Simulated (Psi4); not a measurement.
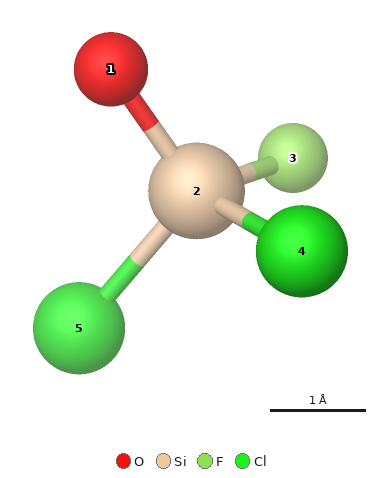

*The input geometry (ball-and-stick view, seen at an oblique angle; atoms are numbered from 1 in the order of the input).*

**Run report: SiCl₂OF, single-point calculation**

System: SiCl₂OF, multiplicity 2.
Method: B3LYP/def2-SVP, UKS, dispersion D3(BJ) (Psi4 1.11).

Input (calc.inp):
```
memory 1600 MB

molecule {
  0 2
  O     -0.507700     0.453700     1.122500
  Si     0.219500     0.013400    -0.247400
  F      1.583200    -0.726700     0.044400
  Cl    -0.921300    -1.272900    -1.319600
  Cl     0.618000     1.683900    -1.294500
  units angstrom
  symmetry c1
}

set basis def2-SVP
set reference uks

e, wfn = energy("b3lyp-d3bj", return_wfn=True)
```

Hardware: 1 thread of AMD EPYC (Zen 3), 32 GiB of memory available, shared host.

Command:
```bash
psi4 calc.inp calc.out -n 1
```

What the program printed:
```
Psi4 1.11 release

   => Loading Basis Set <=

    Name: DEF2-SVP
    Role: ORBITAL
    Keyword: BASIS

   => B3LYP-D3(BJ): Empirical Dispersion <=

        s6 =       1.000000
        s8 =       1.988900
        a1 =       0.398100
        a2 =       4.421100

         ---------------------------------------------------------
                                   SCF
                              UKS Reference
                        1 Threads,   1525 MiB Core
         ---------------------------------------------------------

  ==> Geometry <==

    Molecular point group: c1
    Full point group: C1

    Geometry (in Angstrom), charge = 0, multiplicity = 2:

       Center              X                  Y                   Z               Mass
    ------------   -----------------  -----------------  -----------------  -----------------
         O           -0.639313918752     0.392019397206     1.720927323954    15.994914619570
         SI           0.087886081248    -0.048280602794     0.351027323954    27.976926534650
         F            1.451586081248    -0.788380602794     0.642827323954    18.998403162730
         CL          -1.052913918752    -1.334580602794    -0.721172676046    34.968852682000
         CL           0.486386081248     1.622219397206    -0.696072676046    34.968852682000

  Running in c1 symmetry.

  Rotational constants: A =      0.10417  B =      0.06622  C =      0.05693 [cm^-1]
  Rotational constants: A =   3122.86692  B =   1985.11668  C =   1706.73422 [MHz]
  Nuclear repulsion =  368.059049504594157

  Charge       = 0
  Multiplicity = 2
  Electrons    = 65
  Nalpha       = 33
  Nbeta        = 32

  ==> Algorithm <==

  SCF Algorithm Type is DF.
  DIIS enabled.
  MOM disabled.
  Fractional occupation disabled.
  Guess Type is SAD.
  Energy threshold   = 1.00e-06
  Density threshold  = 1.00e-06
  Integral threshold = 1.00e-12

  ==> Primary Basis <==

  Basis Set: DEF2-SVP
    Blend: DEF2-SVP
    Number of shells: 36
    Number of basis functions: 82
    Number of Cartesian functions: 87
    Spherical Harmonics?: true
    Max angular momentum: 2

  ==> DFT Potential <==

   => LibXC <=

    Version 7.1.2

   => Composite Functional: B3LYP-D3BJ2B <=

    B3LYP-d3bj2b Hyb-GGA Exchange-Correlation Functional

    Deriv               =              1
    GGA                 =           TRUE
    Meta                =          FALSE

    Exchange Hybrid     =           TRUE
    MP2 Hybrid          =          FALSE

   => Exchange Functionals <=

    0.0800   Slater exchange
    0.7200         Becke 88

   => Exact (HF) Exchange <=

    0.2000               HF

   => Correlation Functionals <=

    0.1900   Vosko, Wilk & Nusair (VWN5_RPA)
    0.8100   Lee, Yang & Parr

   => LibXC Density Thresholds  <==

    XC_HYB_GGA_XC_B3LYP:  1.00E-15

   => Molecular Quadrature <=

    Radial Scheme          =       TREUTLER
    Pruning Scheme         =           NONE
    Nuclear Scheme         =       TREUTLER

    Blocking Scheme        =         OCTREE
    BS radius alpha        =              1
    Pruning alpha          =              1
    Radial Points          =             75
    Spherical Points       =            302
    Total Points           =         106268
    Total Blocks           =            859
    Max Points             =            255
    Max Functions          =             78
    Weights Tolerance      =       1.00E-15

   => Loading Basis Set <=

    Name: (DEF2-SVP AUX)
    Role: JKFIT
    Keyword: DF_BASIS_SCF

  ==> Integral Setup <==

  DFHelper Memory: AOs need 0.030 GiB; user supplied 0.936 GiB.
  SCF_SUBTYPE=INCORE selected. In-core MEM_DF algorithm will be used.
  Using in-core AOs.

  ==> MemDFJK: Density-Fitted J/K Matrices <==

    J tasked:                   Yes
    K tasked:                   Yes
    wK tasked:                   No
    Memory [MiB]:               958
    Algorithm:                 Core
    Schwarz Cutoff:           1E-12
    Mask sparsity (%):       2.9149
    Fitting Condition:        1E-10

   => Auxiliary Basis Set <=

  Basis Set: (DEF2-SVP AUX)
    Blend: DEF2-UNIVERSAL-JKFIT
    Number of shells: 164
    Number of basis functions: 538
    Number of Cartesian functions: 651
    Spherical Harmonics?: true
    Max angular momentum: 4

  Cached 100.0% of DFT collocation blocks in 0.181 [GiB].

  Minimum eigenvalue in the overlap matrix is 1.8948824622E-02.
  Reciprocal condition number of the overlap matrix is 5.3546393887E-03.
    Using symmetric orthogonalization.

  ==> Pre-Iterations <==

  SCF Guess: Superposition of Atomic Densities via on-the-fly atomic UHF (no occupation information).

   -------------------------
    Irrep   Nso     Nmo
   -------------------------
     A         82      82
   -------------------------
    Total      82      82
   -------------------------

  ==> Iterations <==

                           Total Energy        Delta E     RMS |[F,P]|

   @DF-UKS iter SAD: -1384.34778031552969   -1.38435e+03   0.00000e+00
   @DF-UKS iter   1: -1384.13511416055371    2.12666e-01   1.12173e-02 ADIIS/DIIS
   @DF-UKS iter   2: -1378.36586271574402    5.76925e+00   3.27731e-02 ADIIS/DIIS
   @DF-UKS iter   3: -1384.43783770738878   -6.07197e+00   7.73950e-03 ADIIS/DIIS
   @DF-UKS iter   4: -1384.55825637390194   -1.20419e-01   3.86679e-03 ADIIS/DIIS
   @DF-UKS iter   5: -1384.59106130460259   -3.28049e-02   1.91045e-03 ADIIS/DIIS
   @DF-UKS iter   6: -1384.60324972025592   -1.21884e-02   5.01805e-04 ADIIS/DIIS
   @DF-UKS iter   7: -1384.60404522364252   -7.95503e-04   1.35087e-04 ADIIS/DIIS
   @DF-UKS iter   8: -1384.60411401227998   -6.87886e-05   5.12531e-05 DIIS
   @DF-UKS iter   9: -1384.60413127768402   -1.72654e-05   2.09919e-05 DIIS
   @DF-UKS iter  10: -1384.60414406600216   -1.27883e-05   1.33588e-05 DIIS
   @DF-UKS iter  11: -1384.60415594013011   -1.18741e-05   1.21303e-05 DIIS
   @DF-UKS iter  12: -1384.60417903338225   -2.30933e-05   1.14472e-05 DIIS
   @DF-UKS iter  13: -1384.60419769516216   -1.86618e-05   9.91030e-06 DIIS
   @DF-UKS iter  14: -1384.60422639973626   -2.87046e-05   8.53945e-06 DIIS
   @DF-UKS iter  15: -1384.60425303703369   -2.66373e-05   6.23971e-06 DIIS
   @DF-UKS iter  16: -1384.60426504531802   -1.20083e-05   4.57558e-06 DIIS
   @DF-UKS iter  17: -1384.60427093607063   -5.89075e-06   3.48917e-06 DIIS
   @DF-UKS iter  18: -1384.60427211791580   -1.18185e-06   1.33412e-06 DIIS
   @DF-UKS iter  19: -1384.60427247176813   -3.53852e-07   1.96364e-06 DIIS
   @DF-UKS iter  20: -1384.60427249918052   -2.74124e-08   4.93778e-07 DIIS
  Energy and wave function converged.

  ==> Post-Iterations <==

   Electrons on quadrature grid:
      Nalpha   =   33.0000321713 ; deviation = 3.217e-05
      Nbeta    =   32.0000307981 ; deviation = 3.080e-05
      Ntotal   =   65.0000629694 ; deviation = 6.297e-05

   @Spin Contamination Metric:   3.027447861E-03
   @S^2 Expected:                7.500000000E-01
   @S^2 Observed:                7.530274479E-01
   @S   Expected:                5.000000000E-01
   @S   Observed:                5.000000000E-01

    Orbital Energies [Eh]
    ---------------------

    Alpha Occupied:

       1A   -101.539718     2A   -101.532662     3A    -66.253616
       4A    -24.708495     5A    -19.223842     6A     -9.496257
       7A     -9.488965     8A     -7.262758     9A     -7.257053
      10A     -7.255729    11A     -7.255463    12A     -7.249520
      13A     -7.248568    14A     -5.412548    15A     -3.775628
      16A     -3.775081    17A     -3.774271    18A     -1.202027
      19A     -1.027361    20A     -0.876949    21A     -0.855822
      22A     -0.571164    23A     -0.500950    24A     -0.494360
      25A     -0.483642    26A     -0.457321    27A     -0.431617
      28A     -0.414259    29A     -0.397498    30A     -0.381229
      31A     -0.363404    32A     -0.355245    33A     -0.350215

    Alpha Virtual:

      34A      0.014937    35A      0.066011    36A      0.069818
      37A      0.092900    38A      0.138963    39A      0.279692
      40A      0.368579    41A      0.380847    42A      0.386005
      43A      0.416316    44A      0.482548    45A      0.559763
      46A      0.566866    47A      0.640808    48A      0.693389
      49A      0.726918    50A      0.733390    51A      0.735370
      52A      0.740702    53A      0.741126    54A      0.790426
      55A      0.798185    56A      0.801721    57A      0.896078
      58A      0.926587    59A      0.937574    60A      0.953477
      61A      0.961663    62A      0.970338    63A      0.998915
      64A      1.027434    65A      1.062727    66A      1.168911
      67A      1.248182    68A      1.263379    69A      1.360113
      70A      1.388103    71A      1.410104    72A      1.711861
      73A      2.523598    74A      2.525564    75A      2.633881
      76A      2.669055    77A      3.014032    78A      3.041356
      79A      3.104523    80A      3.129083    81A      3.163935
      82A      3.527667

    Beta Occupied:

       1A   -101.539107     2A   -101.532323     3A    -66.253826
       4A    -24.708512     5A    -19.201030     6A     -9.495692
       7A     -9.488653     8A     -7.261851     9A     -7.255703
      10A     -7.255380    11A     -7.254994    12A     -7.248728
      13A     -7.248379    14A     -5.412811    15A     -3.775909
      16A     -3.775311    17A     -3.774635    18A     -1.201923
      19A     -0.966194    20A     -0.871594    21A     -0.853110
      22A     -0.567658    23A     -0.493553    24A     -0.487215
      25A     -0.476118    26A     -0.425164    27A     -0.419117
      28A     -0.385208    29A     -0.375295    30A     -0.362440
      31A     -0.349909    32A     -0.347136

    Beta Virtual:

      33A     -0.230895    34A      0.018217    35A      0.068130
      36A      0.075168    37A      0.110366    38A      0.139996
      39A      0.280729    40A      0.370157    41A      0.383052
      42A      0.392044    43A      0.418255    44A      0.484496
      45A      0.562845    46A      0.569862    47A      0.642780
      48A      0.698403    49A      0.730152    50A      0.737195
      51A      0.739101    52A      0.743498    53A      0.744803
      54A      0.800054    55A      0.801080    56A      0.808672
      57A      0.898317    58A      0.935101    59A      0.941342
      60A      0.959474    61A      0.968774    62A      0.976987
      63A      1.036613    64A      1.049542    65A      1.068911
      66A      1.180778    67A      1.249495    68A      1.265675
      69A      1.368373    70A      1.395261    71A      1.416309
      72A      1.712714    73A      2.597209    74A      2.606595
      75A      2.679930    76A      2.704954    77A      3.021164
      78A      3.042028    79A      3.129174    80A      3.130223
      81A      3.164702    82A      3.527884

    Final Occupation by Irrep:
              A
    DOCC [    32 ]
    SOCC [     1 ]
    NA   [    33 ]
    NB   [    32 ]

  @DF-UKS Final Energy: -1384.60427249918052

   => Energetics <=

    Nuclear Repulsion Energy =            368.0590495045941566
    One-Electron Energy =               -2647.1046254413904535
    Two-Electron Energy =                 972.3230044505717160
    DFT Exchange-Correlation Energy =     -77.8714370713262838
    Empirical Dispersion Energy =          -0.0102639416295098
    VV10 Nonlocal Energy =                  0.0000000000000000
    Total Energy =                      -1384.6042724991805244

  UHF NO Occupations:
  HONO-2 :   31  A 1.9995486
  HONO-1 :   32  A 1.9993541
  HONO-0 :   33  A 1.0000000
  LUNO+0 :   34  A 0.0006459
  LUNO+1 :   35  A 0.0004514
  LUNO+2 :   36  A 0.0002546
  LUNO+3 :   37  A 0.0001379

Computation Completed

Properties will be evaluated at   0.000000,   0.000000,   0.000000 [a0]

Properties computed using the SCF density matrix

 Multipole Moments:

 ------------------------------------------------------------------------------------
     Multipole            Electronic (a.u.)      Nuclear  (a.u.)        Total (a.u.)
 ------------------------------------------------------------------------------------

 L = 1.  Multiply by 2.5417464519 to convert [e a0] to [Debye]
 Dipole X            :          0.7815295           -0.8518975           -0.0703679
 Dipole Y            :         -0.4035508            0.4812392            0.0776884
 Dipole Z            :         -1.0267797            0.7069013           -0.3198784
 Magnitude           :                                                    0.3366145

 ------------------------------------------------------------------------------------

	total time  =         11 seconds =       0.18 minutes

    Psi4 run time: 0:00:11.03
```

Summary:

| quantity | value |
| --- | --- |
| outcome | converged |
| total energy | −1384.604272 hartree |
| dispersion energy | −0.010264 hartree |
| basis functions | 82 |
| ⟨S²⟩ | 0.753 |
| dipole moment | 0.86 D |
| wall time | 12 s |
| peak memory | 0.43 GiB |
